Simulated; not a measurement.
# A AgCl/BaO heterostructure: alignment and tunnelling, part 5 of 5

Wanted: offsets, T(E) and decay with thickness for AgCl/BaO. The lead is AgCl rock salt(001) and the layer set into it BaO rock salt(001), on a common net of side 3.967 Å (+0.0 % and +0.2 % against typed lattice constants near PBE's). Layer spacings come from each crystal relaxed along the normal on that net, and the joins take the mean spacing. The first steps treat the bulk crystals alone. LDA has lattice constants of its own, so the true strain differs.

LDA DFT, plane waves, PAW files (the session's first sound run).

So far. Step 14 (T(E) with relaxed joins, stack AgCl 7 / BaO 6, barrier …): At the listed wavevectors the lead's channels close after +0.04 eV and open again at +0.54 eV (grid energies). At +0.74 eV, 0.2 eV over the upper of these grid energies, the mean transmission is 0.0012, and at -0.16 eV it is 9.3e-6. In the worse lead the potential repeats within 15 meV, which the program lets pass. Step 15 (Band offsets on the relaxed joins): The valence offset is -1.64 eV.

## Step 16: A check of the settings: scf.mixing.preconditioner = "ldos"

This step: LDA DFT, plane waves, PAW files; ballistic transmission by layer matching, the first crystal as both leads; changed: scf.mixing.preconditioner = "ldos".

System of this step: AgCl (7) / BaO (1). The cell holds 16 atoms: 7 Cl, 7 Ag, 1 O and 1 Ba. Cell: a = 3.967 Å, b = 3.967 Å, c = 20.539 Å, α = 90.0°, β = 90.0°, γ = 90.0°. Regions: 0: AgCl, 14 atoms (7 Cl and 7 Ag); 1: BaO, 2 atoms (1 O and 1 Ba). The structure's axis is c.

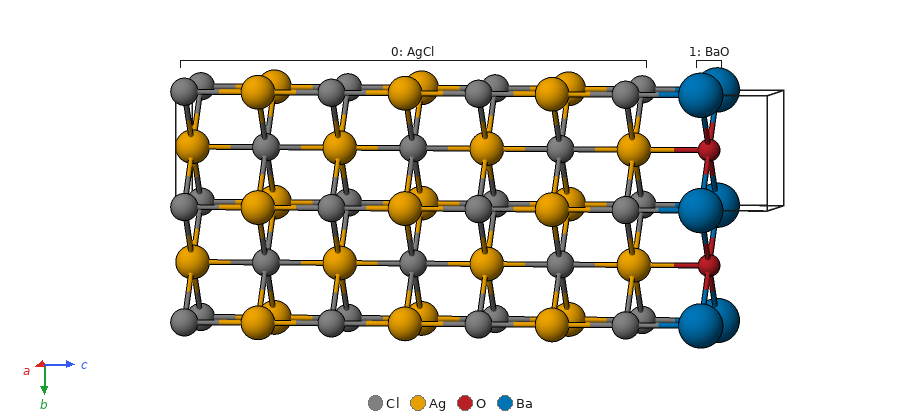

The cell of this step (chlorine grey, silver orange, oxygen red, barium blue). 1×2×1 cells are drawn. Some periodic images of atoms are drawn too.

This run repeats an earlier one, its twin (the barrier run, AgCl 7 / BaO 1), with one setting changed (scf.mixing.preconditioner; files written aside). It is meant to test whether the numerical route changes the result or only the time. Where the input is shown as a difference, that is against the step before, not the twin.

Input file input.yaml:

```yaml
crystal:
  lattice:
    - [3.967, 0.0, 0.0]
    - [0.0, 3.967, 0.0]
    - [0.0, 0.0, 20.5391795034]
  atoms:
    - { symbol: Cl, position: [0.0, 0.0, 0.0] }
    - { symbol: Ag, position: [0.5, 0.5, 0.0] }
    - { symbol: Cl, position: [0.5, 0.5, 0.1243436126] }
    - { symbol: Ag, position: [0.0, 0.0, 0.1243436126] }
    - { symbol: Cl, position: [0.0, 0.0, 0.2486872251] }
    - { symbol: Ag, position: [0.5, 0.5, 0.2486872251] }
    - { symbol: Cl, position: [0.5, 0.5, 0.3730308377] }
    - { symbol: Ag, position: [0.0, 0.0, 0.3730308377] }
    - { symbol: Cl, position: [0.0, 0.0, 0.4973744503] }
    - { symbol: Ag, position: [0.5, 0.5, 0.4973744503] }
    - { symbol: Cl, position: [0.5, 0.5, 0.6217180628] }
    - { symbol: Ag, position: [0.0, 0.0, 0.6217180628] }
    - { symbol: Cl, position: [0.0, 0.0, 0.7460616754] }
    - { symbol: Ag, position: [0.5, 0.5, 0.7460616754] }
    - { symbol: O, position: [0.5, 0.5, 0.8730308377] }
    - { symbol: Ba, position: [0.0, 0.0, 0.8730308377] }
kpoints:
  mp_grid: { grid: [6, 6, 1] }
scf:
  occupations: { method: fermi_dirac, width: 0.02585 }
  max_iter: 120
  mixing: { preconditioner: ldos }
hamiltonian:
  xc: lda
output:
  eigenvalues: true
  transmission:
    leads: [[6, 8]]
    kpoints: [[0.0, 0.0], [0.0, 0.5]]
    e_range: [-1.71, 2.19]
    de: 0.05
  write_potential: true
  write_density: true
  volumetric_format: npy
```

On the command line:

```console
dft run input.yaml --threads 8 --pin off --max-ram 20480MiB --backend cpu --events-out ev --progress --plain --runs-dir out
```

Numbers of over 12 decimals in the logs are rounded to 6 here.

What it wrote:

```text
[...]
Crystal: 16 atoms, lattice volume = 323.227 Å³
Basis set: ecut = 420 eV, 6341 PW (Γ)
Bands: 119, of which v1, the nominal top of the filled ones, is band 99 counted from 1 (98 counted from 0)
Symmetry: 16 space group operations
[...]
k-points: 10 of 36
[...]
SCF iter   1: F=—  HF=-65856.856398 eV  |F-HF|=—  |Δ(HF+E_count)|=         —  Δρ=1.25e-2  dr2=5.15e-1  ethr=1.77e-3  ⟨swp⟩=6.4  Hψ=4643  notcnv=0  defer=14
[...]
SCF iter   9: F=-65856.711874 eV  HF=-65856.711874 eV  |F-HF|=5.70e-8  |Δ(HF+E_count)|=   4.02e-7  Δρ=3.82e-6  dr2=7.08e-8  ethr=5.05e-11  ⟨swp⟩=10.2  Hψ=5630  notcnv=0
SCF 1 converged in 9 iterations: F = -65856.711874 eV  dr2 = 7.08e-8
[...]
transmission: 15 of 54 steps passed
transmission: 26 of 54 steps passed
[...]
transmission: 54 of 54 steps passed
SCF converged after 9 iterations
Free energy (F): -65856.711874 eV
[...]
Internal energy: -65856.711841 eV  (E = F + TS)
E sigma→0 (E₀):  -65856.711857 eV
Entropy (-TS):   -0.000033 eV (-0.002 meV/atom)
Fermi energy:    9.324219 eV
[...]
--- Band table (eV; the first three rows and the last of 10) ---
  k-point 0: bands = [... 95 lower, 7.2251, 7.6714, 8.9125, 8.9125, 9.4943, 10.4532, 10.8505, 11.0610, ... 16 higher]
  k-point 1: bands = [... 95 lower, 7.8433, 8.1668, 8.5221, 8.6736, 10.2685, 10.9831, 11.1868, 11.5358, ... 16 higher]
  k-point 2: bands = [... 95 lower, 8.2659, 8.3161, 8.5008, 8.8547, 11.7879, 12.0416, 12.0548, 12.5678, ... 16 higher]
  k-point 9: bands = [... 95 lower, 7.3859, 7.9268, 9.0872, 9.0872, 10.6873, 11.0542, 11.6992, 11.7406, ... 16 higher]
--- Transmission ---
  basis      : 137 plane waves across, 27 finite elements along
  points     : 2, as listed
[...]
channels       : 0.000000e0 a spin
[...]
slowest decay  : 0.0749 /Å at (0.0000, 0.0000)
  junction   : crystal 0 to crystal 0, 8.24 to 26.23 Å
    transmission   : 0.000000e0 a spin
[...]
```

Run time: 8.5 s. Hardware: 8 threads of Arm Neoverse V2, shared host; peak memory 1.7 GiB; 60 s of CPU time.

This step gave:

* free energy: -65856.7119 eV
* Fermi energy: 9.324 eV
* potential step in the lower lead: 3.1 meV

One spin. The transmission, mean over the listed wavevectors by energy, zero at the Fermi level:

```tsv
energy (eV)	transmission, mean over the listed wavevectors
-1.610	0.651
-1.560	0.734
-1.410	0.580
-1.210	0.590
-1.010	0.617
-0.910	0.711
-0.810	0.549
-0.610	0.481
-0.410	0.276
-0.210	0
-0.010	0
0.190	0.366
0.390	0.490
0.490	0.500
0.590	0.497
0.790	0.469
0.990	0.415
1.190	0.331
1.390	0.318
1.590	0.488
1.790	0.547
1.990	0.575
```

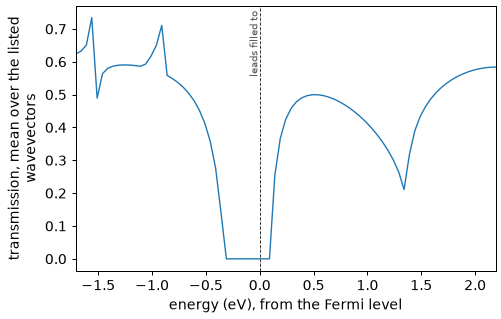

Transmission, mean over the listed wavevectors, plotted against energy.

The mean transmission between -1.71 and +2.19 eV is 0.435 against 0.435 in the twin: no change within 1 %.

## Step 17: Summary of results

```yaml
valence_band_offset_barrier_less_lead: 0.129 eV
conduction_band_offset_barrier_less_lead: 1.21 eV
valence_band_offset_relaxed_joins: -1.64 eV
conduction_band_offset_relaxed_joins: -0.554 eV
```

On joins as laid the valence offset is +0.13 eV and the conduction offset +1.21 eV. The gaps are staggered (type II): the layer blocks electrons and collects holes. The offsets join the lowest edges, whatever their valley, so carriers of one wavevector can meet a higher barrier. On relaxed joins the offsets are -1.64 and -0.55 eV, which changes the type of alignment. A semilocal functional narrows gaps, and that error enters the offsets. The transmission is the mean over the listed wavevectors alone, without spin-orbit coupling.

[Logs are printed without paths, hosts, clocks, repeated set-up lines and the standing remarks that a program may print on its own settings, such as how far it seeks lower states.]

[Hosts, paths, dates, database ids (printed as entryN), source tags and the programs' standing remarks are cut or masked in the printed files.]
